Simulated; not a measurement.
# Metal on semiconductor: Si/ZnS/CoSi2, part 5 of 6

Wanted: barrier heights, local density of states and T(E) for Si/ZnS/CoSi2. The semiconductor is Si diamond(111), undoped, with its far face capped by hydrogen, and the metal is CoSi2 fluorite(111) turned by 180 degrees (type B), with ZnS wurtzite(0001) between them (whole bilayers). After relaxation the nearest pair at the metal is Si–Zn at 2.43 Å, along the normal. The common net has a side of 3.85 Å, which strains the semiconductor by -0.5 %, the layer between by +0.0 % and the metal by +1.6 %, against typed lattice constants near PBE's. The first steps treat the bulk crystals alone.

PBE DFT, plane waves, PAW files (the session's first sound run).

So far. Step 4 (Relaxation): The largest force component on a free atom ends at 0.038 eV/Å. The work functions of the outer faces are 3.82 and 4.05 eV. Step 5 (The contact's transmission, atomic planes in the …): The semiconductor's channels close between -0.45 and +0.15 eV. In the worse lead the potential repeats within 38 meV, which the program flags as too much for a lead, so the lead is short or a field runs through it.

### Step 6. The contact's transmission, atomic planes in the barrier 8, gap between the electrodes 15.05 Å

Level of this step: PBE DFT, plane waves, PAW files; ballistic transmission by layer matching between semi-infinite leads.

System of this step: Si/ZnS/CoSi2. The cell holds 56 atoms: 38 Si, 4 S, 4 Zn, 9 Co and 1 H. Cell: a = 3.850 Å, b = 3.850 Å, c = 99.489 Å, α = 90.0°, β = 90.0°, γ = 120.0°. Regions: left electrode, 20 atoms (20 Si); barrier, 8 atoms (4 S and 4 Zn); right electrode, 27 atoms (18 Si and 9 Co). Vacuum lies along c.

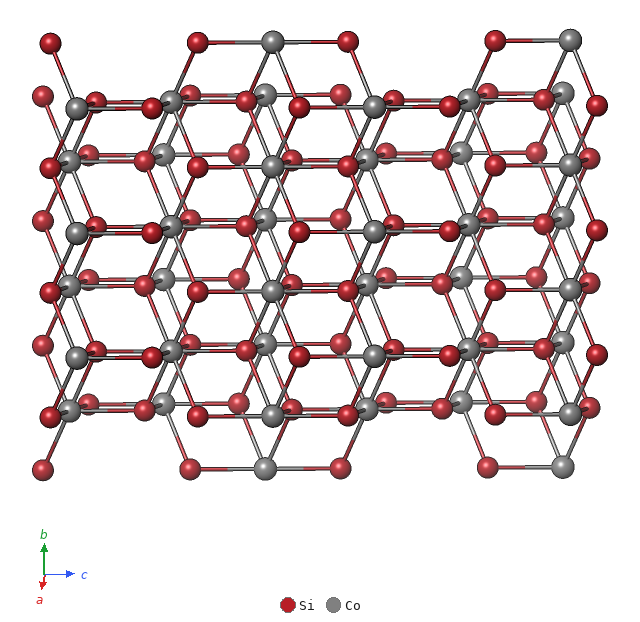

The cell of this step (silicon red, sulfur blue, zinc yellow, cobalt grey, hydrogen purple). Drawn is a stretch of 17 Å of the 71 Å that the atoms span along c, seen along the normal of the bc plane, with neighbouring cells across it.

A thicker layer between them.

input.yaml reads:

```yaml
crystal:
  lattice:
    - [3.85, 0.0, 0.0]
    - [-1.925, 3.3341978046, 0.0]
    - [0.0, 0.0, 99.4891112989]
  atoms:
    - { symbol: Si, position: [0.66666667, 0.33333333, 0.1557959439] }
    - { symbol: Si, position: [0.0, 0.0, 0.1637994007] }
    - { symbol: Si, position: [0.0, 0.0, 0.1875975406] }
    - { symbol: Si, position: [0.33333333, 0.66666667, 0.1956009975] }
    - { symbol: Si, position: [0.33333333, 0.66666667, 0.2193991373] }
    - { symbol: Si, position: [0.66666667, 0.33333333, 0.2274025942] }
    - { symbol: Si, position: [0.66666667, 0.33333333, 0.2512007341] }
    - { symbol: Si, position: [0.0, 0.0, 0.2592041909] }
    - { symbol: Si, position: [0.0, 0.0, 0.2830023308] }
    - { symbol: Si, position: [0.33333333, 0.66666667, 0.2910057877] }
    - { symbol: Si, position: [0.33333333, 0.66666667, 0.3148039275] }
    - { symbol: Si, position: [0.66666667, 0.33333333, 0.3228073844] }
    - { symbol: Si, position: [0.66666667, 0.33333333, 0.3466055243] }
    - { symbol: Si, position: [0.0, 0.0, 0.3546089811] }
    - { symbol: Si, position: [0.0, 0.0, 0.378407121] }
    - { symbol: Si, position: [0.33333333, 0.66666667, 0.3864105779] }
    - { symbol: Si, position: [0.33333333, 0.66666667, 0.4102087177] }
    - { symbol: Si, position: [0.66666667, 0.33333333, 0.4182121746] }
    - { symbol: Si, position: [0.66666667, 0.33333333, 0.4419261343] }
    - { symbol: Si, position: [0.0, 0.0, 0.4490580534] }
    - { symbol: S, position: [0.0, 0.0, 0.4716347891] }
    - { symbol: Zn, position: [0.33333333, 0.66666667, 0.4805190107] }
    - { symbol: S, position: [0.33333333, 0.66666667, 0.5032692699] }
    - { symbol: Zn, position: [0.0, 0.0, 0.5124837979] }
    - { symbol: S, position: [0.0, 0.0, 0.5350605335] }
    - { symbol: Zn, position: [0.33333333, 0.66666667, 0.5439447552] }
    - { symbol: S, position: [0.33333333, 0.66666667, 0.5666950144] }
    - { symbol: Zn, position: [0.0, 0.0, 0.5759095424] }
    - { symbol: Si, position: [0.0, 0.0, 0.6003119764] }
    - { symbol: Co, position: [0.66666667, 0.33333333, 0.6062923617] }
    - { symbol: Si, position: [0.33333333, 0.66666667, 0.6131654425] }
    - { symbol: Si, position: [0.66666667, 0.33333333, 0.6290194994] }
    - { symbol: Co, position: [0.33333333, 0.66666667, 0.6364746985] }
    - { symbol: Si, position: [0.0, 0.0, 0.6439298976] }
    - { symbol: Si, position: [0.33333333, 0.66666667, 0.6597839544] }
    - { symbol: Co, position: [0.0, 0.0, 0.6672391535] }
    - { symbol: Si, position: [0.66666667, 0.33333333, 0.6746943526] }
    - { symbol: Si, position: [0.0, 0.0, 0.6905484095] }
    - { symbol: Co, position: [0.66666667, 0.33333333, 0.6980036086] }
    - { symbol: Si, position: [0.33333333, 0.66666667, 0.7054588077] }
    - { symbol: Si, position: [0.66666667, 0.33333333, 0.7213128645] }
    - { symbol: Co, position: [0.33333333, 0.66666667, 0.7287680636] }
    - { symbol: Si, position: [0.0, 0.0, 0.7362232627] }
    - { symbol: Si, position: [0.33333333, 0.66666667, 0.7520773196] }
    - { symbol: Co, position: [0.0, 0.0, 0.7595325187] }
    - { symbol: Si, position: [0.66666667, 0.33333333, 0.7669877178] }
    - { symbol: Si, position: [0.0, 0.0, 0.7828417746] }
    - { symbol: Co, position: [0.66666667, 0.33333333, 0.7902969737] }
    - { symbol: Si, position: [0.33333333, 0.66666667, 0.7977521728] }
    - { symbol: Si, position: [0.66666667, 0.33333333, 0.8136062297] }
    - { symbol: Co, position: [0.33333333, 0.66666667, 0.8210614288] }
    - { symbol: Si, position: [0.0, 0.0, 0.8285166279] }
    - { symbol: Si, position: [0.33333333, 0.66666667, 0.8443706847] }
    - { symbol: Co, position: [0.0, 0.0, 0.8518258838] }
    - { symbol: Si, position: [0.66666667, 0.33333333, 0.859281083] }
    - { symbol: H, position: [0.66666667, 0.33333333, 0.140718917] }
kpoints:
  mp_grid: { grid: [8, 8, 1] }
scf:
  occupations: { method: fermi_dirac, width: 0.1 }
  max_iter: 150
hamiltonian:
  xc: pbe
efield:
  axis: 3
  dipole_correction: true
output:
  transmission:
    kmesh: [12, 12]
    e_range: [-2.5, 2.5]
    de: 0.05
    leads: [[8, 10], [41, 44]]
  dos: { projected: true, e_range: [-6, 5], de: 0.05 }
  write_potential: true
  write_density: true
  volumetric_format: npy
```

Launch:

```
$ dft run input.yaml --threads 8 --pin off --max-ram 24576MiB --backend cpu --events-out ev --progress --plain --runs-dir out
```

Numbers of over 12 decimals in the logs are rounded to 6 here.

The log of the run:

```text
[...]
Crystal: 56 atoms, lattice volume = 1277.108 Å³
Basis set: ecut = 420 eV, 25017 PW (Γ)
Bands: 245, of which v1, the nominal top of the filled ones, is band 189 counted from 1 (188 counted from 0)
Symmetry: 6 space group operations
[...]
k-points: 10 of 64 (time reversal used)
[...]
SCF iter   1: F=—  HF=-87212.880132 eV  |F-HF|=—  |Δ(HF+E_count)|=         —  Δρ=5.50e-3  dr2=2.85e1  ethr=1.77e-3  p=-0.055 e·Å  D=-7.77e-3 V/Å  ΔV_dip=0.77 eV  dr2_dipole=1.90e1  V_vac-E_F(+/−)=4.57/3.80 eV  ⟨swp⟩=9.1  Hψ=13092  notcnv=0  defer=116
[...]
SCF iter  16: F=-87212.712894 eV  HF=-87212.712894 eV  |F-HF|=1.37e-8  |Δ(HF+E_count)|=   3.22e-8  Δρ=6.50e-7  dr2=2.26e-8  ethr=2.65e-11  p=-0.053 e·Å  D=-7.45e-3 V/Å  ΔV_dip=0.74 eV  dr2_dipole=6.94e-9  V_vac-E_F(+/−)=4.96/4.22 eV  ⟨swp⟩=2.1  Hψ=4351  notcnv=0
SCF 1 converged in 16 iterations: F = -87212.712894 eV  dr2 = 2.26e-8
[...]
transmission: 154 of 1463 steps passed
transmission: 299 of 1463 steps passed
[...]
transmission: 1463 of 1463 steps passed
[...]
SCF converged after 16 iterations
Free energy (F): -87212.712894 eV
[...]
Internal energy: -87212.295313 eV  (E = F + TS)
E sigma→0 (E₀):  -87212.504103 eV
Entropy (-TS):   -0.417581 eV (-7.457 meV/atom)
Fermi energy:    5.269519 eV
Dipole field:    D = -0.007406 V/Å  (p = -0.052267 e·Å, saw-weighted, corrected)
Work function:   Φ+ = 4.9551 eV   Φ− = 4.2183 eV
[...]
--- Band table (eV; the first three rows and the last of 10) ---
  k-point 0: bands = [... 185 lower, 6.1793, 6.3562, 6.3879, 6.4540, 6.5202, 6.5202, 6.5517, 6.6759, ... 52 higher]
  k-point 1: bands = [... 185 lower, 6.0169, 6.1574, 6.2131, 6.4113, 6.4330, 6.6202, 6.6335, 6.7652, ... 52 higher]
  k-point 2: bands = [... 185 lower, 5.2110, 5.2412, 5.5055, 5.5236, 5.8450, 5.8607, 5.9765, 6.1395, ... 52 higher]
  k-point 9: bands = [... 185 lower, 4.5445, 4.6680, 4.7559, 4.7913, 4.8117, 4.8333, 4.9124, 5.3208, ... 52 higher]
--- Transmission ---
  basis      : 121 plane waves across, 77 finite elements along
  points     : 19, standing for a mesh of 12 x 12
[...]
channels       : 0.000000e0 a spin
[...]
slowest decay  : 0.0915 /Å at (0.4167, 0.0000)
[...]
channels       : 1.270833e0 a spin
[...]
slowest decay  : 0.0956 /Å at (0.4167, 0.0833)
  junction   : crystal 0 to crystal 1, 29.74 to 70.97 Å
    transmission   : 0.000000e0 a spin
[...]
```

Run time: 4.3 min. Hardware: 8 threads of Arm Neoverse V2, shared host; peak memory 11 GiB; 32 min of CPU time.

Numbers from this step:

```
free energy                      : -87212.7129 eV
Fermi energy                     : 5.270 eV
step of the lead's Hamiltonian   : 40.2 meV
potential step in the upper lead : 8.3 meV
work function, upper face        : 4.955 eV
work function, lower face        : 4.218 eV
dipole moment                    : -0.05227 e·Å
dipole field                     : -0.007406 V/Å
```

One spin. Table of transmission, zone mean by energy, zero at the Fermi level:

```
energy (eV)  transmission, zone mean
    -2.5000                   0.0239
    -2.3500                    0.105
    -2.2500                   0.0254
    -2.0000                  0.00875
    -1.7500                   7.1e-4
    -1.5000                   6.5e-4
    -1.2500                   1.4e-4
    -1.0000                   1.0e-4
    -0.7500                   9.0e-5
    -0.5000                   2.1e-5
    -0.2500                        0
     0.0000                        0
     0.2500                        0
     0.5000                   9.5e-5
     0.7500                   4.5e-4
     1.0000                  0.00217
     1.2500                  0.00119
     1.5000                   0.0142
     1.7500                    0.118
     1.8000                    0.161
     2.0000                    0.181
     2.1500                    0.257
     2.2500                    0.203
     2.5000                    0.353
```

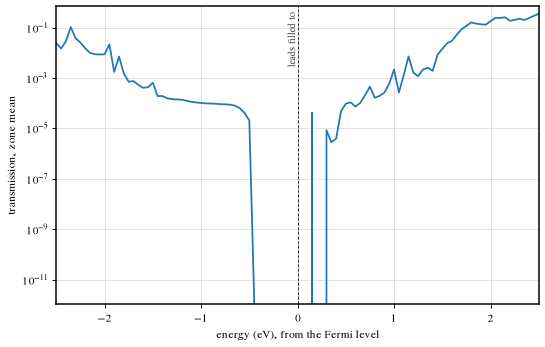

Transmission, zone mean against energy.

One spin. The open channels, zone mean by energy, zero at the Fermi level:

```
energy (eV)  lower lead  upper lead
    -2.5000        1.72        1.23
    -2.2500        1.55        1.23
    -2.0000        1.47        1.55
    -1.7500        1.13        1.83
    -1.5000       0.854        1.82
    -1.2500       0.646        1.51
    -1.0000       0.312        1.63
    -0.7500       0.146        1.88
    -0.5000      0.0208        1.79
    -0.2500           0        1.60
     0.0000           0        1.27
     0.2500      0.0417        1.15
     0.5000       0.333       0.979
     0.7500       0.583       0.736
     1.0000       0.833       0.597
     1.2500        1.28       0.639
     1.5000        1.57       0.694
     1.7500        2.03       0.924
     2.0000        2.28        1.26
     2.2500        2.03        1.63
     2.5000        1.83        1.83
```

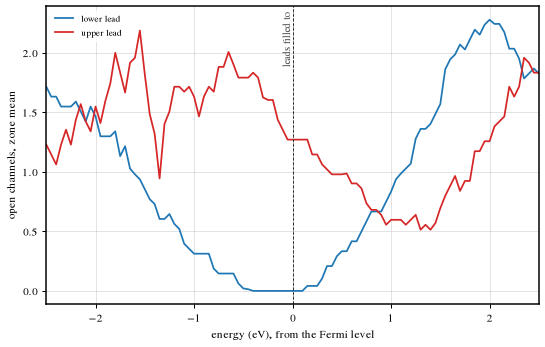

Open channels, zone mean, plotted against energy.

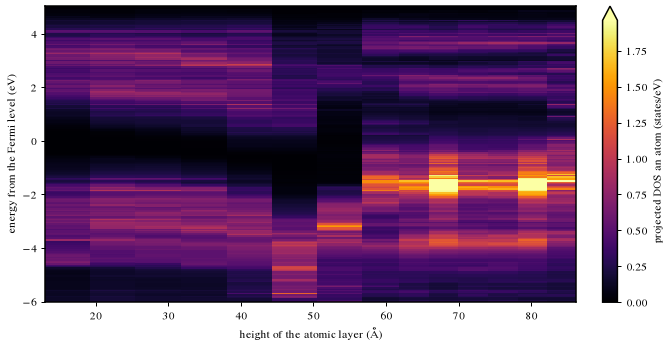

Projected DOS an atom over height of the atomic layer and energy from the Fermi level. Layers: H Si Si Si Si Si Si Si Si Si Si Si Si Si Si Si Si Si Si Si Si S Zn S Zn S Zn S Zn Si Co Si Si Co Si Si Co Si Si Co Si Si Co Si Si Co Si Si Co Si Si Co Si Si Co Si; projections on atoms miss part of the total, and the computed bands can run out at the top of the range; a column is the mean of 4 neighbouring layers, the last of those left over.

The semiconductor's channels close between -0.45 and +0.15 eV. In the worse lead the potential repeats within 40 meV, which the program flags as too much for a lead, so the lead is short or a field runs through it.

### Step 7. T(E) from the semiconductor into the metal, atomic planes in the barrier 12, gap between the electrodes 21.36 Å

System of this step: Si/ZnS/CoSi2. The cell holds 60 atoms: 38 Si, 6 S, 6 Zn, 9 Co and 1 H. Cell: a = 3.850 Å, b = 3.850 Å, c = 105.799 Å, α = 90.0°, β = 90.0°, γ = 120.0°. Regions: left electrode, 20 atoms (20 Si); barrier, 12 atoms (6 S and 6 Zn); right electrode, 27 atoms (18 Si and 9 Co). Vacuum lies along c.

A thicker layer between them.

input.yaml reads:

```yaml
crystal:
  lattice:
    - [3.85, 0.0, 0.0]
    - [-1.925, 3.3341978046, 0.0]
    - [0.0, 0.0, 105.7992822507]
  atoms:
    - { symbol: Si, position: [0.66666667, 0.33333333, 0.1465038294] }
    - { symbol: Si, position: [0.0, 0.0, 0.1540299373] }
    - { symbol: Si, position: [0.0, 0.0, 0.1764086882] }
    - { symbol: Si, position: [0.33333333, 0.66666667, 0.1839347961] }
    - { symbol: Si, position: [0.33333333, 0.66666667, 0.206313547] }
    - { symbol: Si, position: [0.66666667, 0.33333333, 0.2138396549] }
    - { symbol: Si, position: [0.66666667, 0.33333333, 0.2362184058] }
    - { symbol: Si, position: [0.0, 0.0, 0.2437445137] }
    - { symbol: Si, position: [0.0, 0.0, 0.2661232646] }
    - { symbol: Si, position: [0.33333333, 0.66666667, 0.2736493725] }
    - { symbol: Si, position: [0.33333333, 0.66666667, 0.2960281234] }
    - { symbol: Si, position: [0.66666667, 0.33333333, 0.3035542313] }
    - { symbol: Si, position: [0.66666667, 0.33333333, 0.3259329822] }
    - { symbol: Si, position: [0.0, 0.0, 0.3334590901] }
    - { symbol: Si, position: [0.0, 0.0, 0.355837841] }
    - { symbol: Si, position: [0.33333333, 0.66666667, 0.3633639489] }
    - { symbol: Si, position: [0.33333333, 0.66666667, 0.3857426998] }
    - { symbol: Si, position: [0.66666667, 0.33333333, 0.3932688077] }
    - { symbol: Si, position: [0.66666667, 0.33333333, 0.4155683992] }
    - { symbol: Si, position: [0.0, 0.0, 0.4222749503] }
    - { symbol: S, position: [0.0, 0.0, 0.4435051451] }
    - { symbol: Zn, position: [0.33333333, 0.66666667, 0.4518594864] }
    - { symbol: S, position: [0.33333333, 0.66666667, 0.4732528553] }
    - { symbol: Zn, position: [0.0, 0.0, 0.4819178025] }
    - { symbol: S, position: [0.0, 0.0, 0.5031479972] }
    - { symbol: Zn, position: [0.33333333, 0.66666667, 0.5115023386] }
    - { symbol: S, position: [0.33333333, 0.66666667, 0.5328957074] }
    - { symbol: Zn, position: [0.0, 0.0, 0.5415606547] }
    - { symbol: S, position: [0.0, 0.0, 0.5627908494] }
    - { symbol: Zn, position: [0.33333333, 0.66666667, 0.5711451907] }
    - { symbol: S, position: [0.33333333, 0.66666667, 0.5925385596] }
    - { symbol: Zn, position: [0.0, 0.0, 0.6012035068] }
    - { symbol: Si, position: [0.0, 0.0, 0.6241505101] }
    - { symbol: Co, position: [0.66666667, 0.33333333, 0.6297742082] }
    - { symbol: Si, position: [0.33333333, 0.66666667, 0.6362373589] }
    - { symbol: Si, position: [0.66666667, 0.33333333, 0.6511458345] }
    - { symbol: Co, position: [0.33333333, 0.66666667, 0.6581563843] }
    - { symbol: Si, position: [0.0, 0.0, 0.6651669341] }
    - { symbol: Si, position: [0.33333333, 0.66666667, 0.6800754097] }
    - { symbol: Co, position: [0.0, 0.0, 0.6870859595] }
    - { symbol: Si, position: [0.66666667, 0.33333333, 0.6940965093] }
    - { symbol: Si, position: [0.0, 0.0, 0.7090049849] }
    - { symbol: Co, position: [0.66666667, 0.33333333, 0.7160155347] }
    - { symbol: Si, position: [0.33333333, 0.66666667, 0.7230260845] }
    - { symbol: Si, position: [0.66666667, 0.33333333, 0.7379345601] }
    - { symbol: Co, position: [0.33333333, 0.66666667, 0.7449451099] }
    - { symbol: Si, position: [0.0, 0.0, 0.7519556597] }
    - { symbol: Si, position: [0.33333333, 0.66666667, 0.7668641354] }
    - { symbol: Co, position: [0.0, 0.0, 0.7738746851] }
    - { symbol: Si, position: [0.66666667, 0.33333333, 0.7808852349] }
    - { symbol: Si, position: [0.0, 0.0, 0.7957937106] }
    - { symbol: Co, position: [0.66666667, 0.33333333, 0.8028042603] }
    - { symbol: Si, position: [0.33333333, 0.66666667, 0.8098148101] }
    - { symbol: Si, position: [0.66666667, 0.33333333, 0.8247232858] }
    - { symbol: Co, position: [0.33333333, 0.66666667, 0.8317338355] }
    - { symbol: Si, position: [0.0, 0.0, 0.8387443853] }
    - { symbol: Si, position: [0.33333333, 0.66666667, 0.853652861] }
    - { symbol: Co, position: [0.0, 0.0, 0.8606634107] }
    - { symbol: Si, position: [0.66666667, 0.33333333, 0.8676739605] }
    - { symbol: H, position: [0.66666667, 0.33333333, 0.1323260395] }
kpoints:
  mp_grid: { grid: [8, 8, 1] }
scf:
  occupations: { method: fermi_dirac, width: 0.1 }
  max_iter: 150
hamiltonian:
  xc: pbe
efield:
  axis: 3
  dipole_correction: true
output:
  transmission:
    kmesh: [12, 12]
    e_range: [-2.5, 2.5]
    de: 0.05
    leads: [[8, 10], [45, 48]]
  dos: { projected: true, e_range: [-6, 5], de: 0.05 }
  write_potential: true
  write_density: true
  volumetric_format: npy
```

The log of the run:

```text
[...]
Crystal: 60 atoms, lattice volume = 1358.110 Å³
Basis set: ecut = 420 eV, 26573 PW (Γ)
Bands: 267, of which v1, the nominal top of the filled ones, is band 207 counted from 1 (206 counted from 0)
Symmetry: 6 space group operations
[...]
k-points: 10 of 64 (time reversal used)
[...]
points     : 19, standing for a mesh of 12 x 12
[...]
channels       : 0.000000e0 a spin
[...]
slowest decay  : 0.0918 /Å at (0.4167, 0.0000)
[...]
channels       : 1.270833e0 a spin
[...]
slowest decay  : 0.0961 /Å at (0.4167, 0.0833)
  junction   : crystal 0 to crystal 1, 29.74 to 77.28 Å
    transmission   : 0.000000e0 a spin
[...]
[key lines of the parts left out:]
SCF converged after 18 iterations
Free energy (F): -95658.069735 eV
Fermi energy:    5.396089 eV
Dipole field:    D = -0.007037 V/Å  (p = -0.052815 e·Å, saw-weighted, corrected)
Work function:   Φ+ = 4.9592 eV   Φ− = 4.2147 eV
```

It took 5.7 min on 8 threads; peak memory 13 GiB.

The semiconductor's channels close between -0.45 and +0.15 eV. In the worse lead the potential repeats within 40 meV, which the program flags as too much for a lead, so the lead is short or a field runs through it.

### Step 8. The series together

Times are for 8 threads of Arm Neoverse V2, shared host. Results by setting:

```
no.  gap between the electrodes (Å)  step of the lead's Hamiltonian (meV)     time  memory (GiB)
  1                            8.74                                  38.1  3.2 min           9.7
  2                           15.05                                  40.2  4.3 min            11
  3                           21.36                                  40.2  5.7 min            13
```

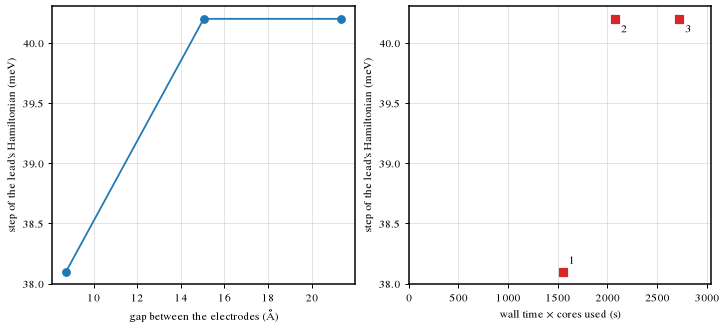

The series as plots; the last panel sets the first result against cost, with the runs numbered as in the table.

The runs together. Table of transmission, zone mean by energy, zero at the Fermi level:

```
energy (eV)     8.74    15.05    21.36
    -2.5000    0.253   0.0239  0.00427
    -2.3500    0.107    0.105   0.0395
    -2.2500   0.0438   0.0254  0.00600
    -2.0000   0.0139  0.00875  0.00156
    -1.7500   0.0101   7.1e-4   1.9e-4
    -1.5000   0.0152   6.5e-4   3.7e-5
    -1.2500  0.00273   1.4e-4   1.6e-5
    -1.0000  0.00122   1.0e-4   1.4e-5
    -0.7500   8.2e-4   9.0e-5   1.4e-5
    -0.5000   8.0e-5   2.1e-5   6.4e-6
    -0.2500        0        0        0
     0.0000        0        0        0
     0.2500        0        0        0
     0.5000  0.00286   9.5e-5   6.9e-6
     0.7500  0.00267   4.5e-4   8.2e-5
     1.0000  0.00455  0.00217   1.7e-5
     1.2500   0.0522  0.00119   4.7e-5
     1.3000   0.0756  0.00218   5.9e-5
     1.5000   0.0714   0.0142   0.0263
     1.7500    0.149    0.118   0.0259
     1.9500    0.230    0.130   0.0431
     2.0000    0.205    0.181   0.0365
     2.1500    0.188    0.257   0.0583
     2.2500    0.285    0.203    0.112
     2.4500    0.461    0.293    0.257
     2.5000    0.434    0.353    0.262
```

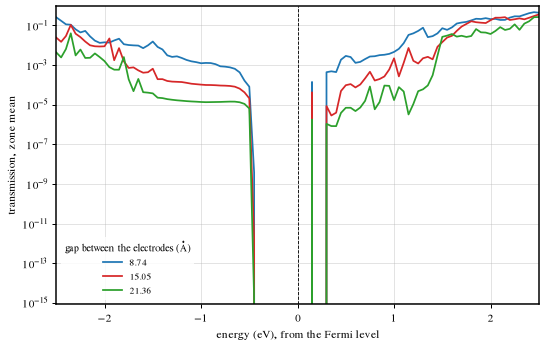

Transmission, zone mean against energy.

[end of part 5 of 6]

[Logs are printed without paths, hosts, clocks, repeated set-up lines and the standing remarks that a program may print on its own settings, such as how far it seeks lower states.]

[Hosts, paths, dates, database ids (printed as entryN), source tags and the programs' standing remarks are cut or masked in the printed files.]
